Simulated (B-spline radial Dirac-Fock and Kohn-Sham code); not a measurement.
Neutral zirconium. Computed with a B-spline radial atomic code: Dirac partial waves in the static Dirac–Fock field with Furness–McCarthy exchange, no polarisation or absorption.

Before looking at the plot, say what to expect. Its caption: Differential cross section for elastic electron scattering against angle at 23.2 keV, computed at the marked angles.

At 23.2 keV the cross section is 6.75 bohr²/sr at 5°, 6.9 × 10⁻⁴ at 90° and 2.0 × 10⁻⁴ at 175°, without a marked minimum on this grid; the integral is 1.34 bohr².

Here it is:

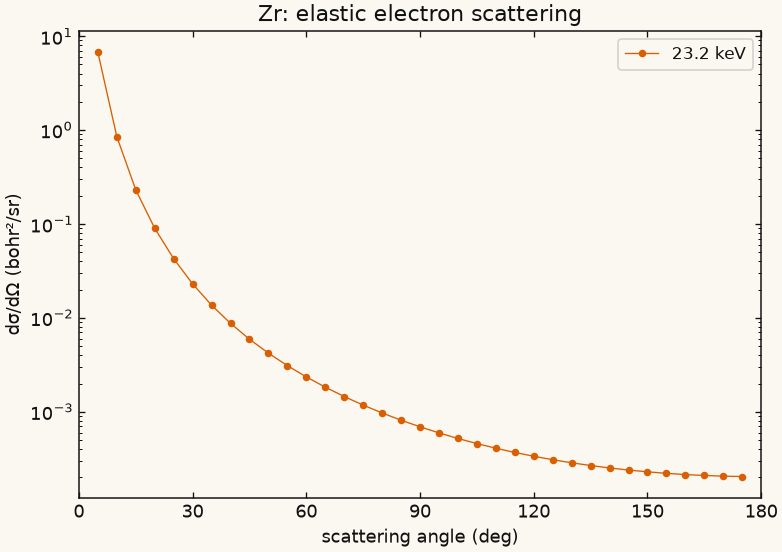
